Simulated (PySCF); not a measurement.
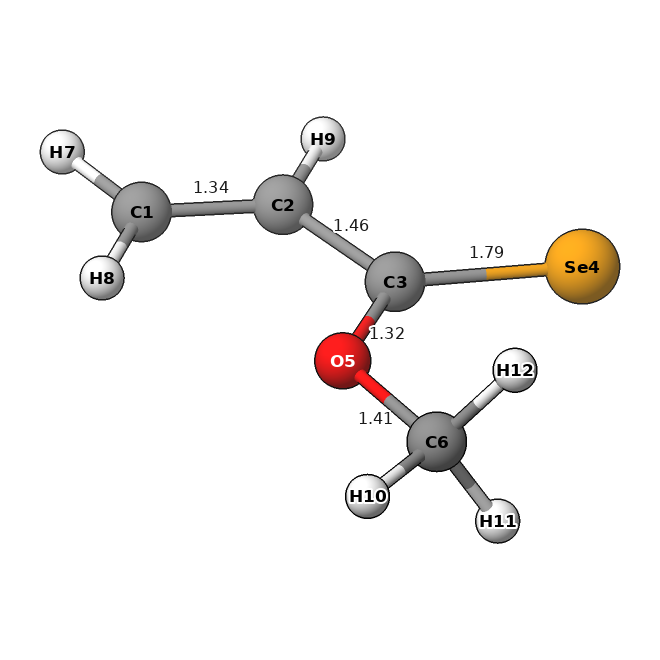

Bond lengths are marked in Å; every bond is drawn as one stick. The geometry was computed by an optimisation with PBE0-D3(BJ)/def2-SVP. No frequency run is at hand to confirm it as a minimum.

> Assign a bond order to each marked bond.

C1–C2 double; C2–C3 single; C3–Se4 double; C3–O5 single; O5–C6 single.

> Give the structure as SMILES.

C=CC(=[Se])OC

The PBE0-D3(BJ)/def2-SVP geometry optimisation behind this (12 atoms in its input) took 1.8 min (wall time) on one thread (processor not recorded).
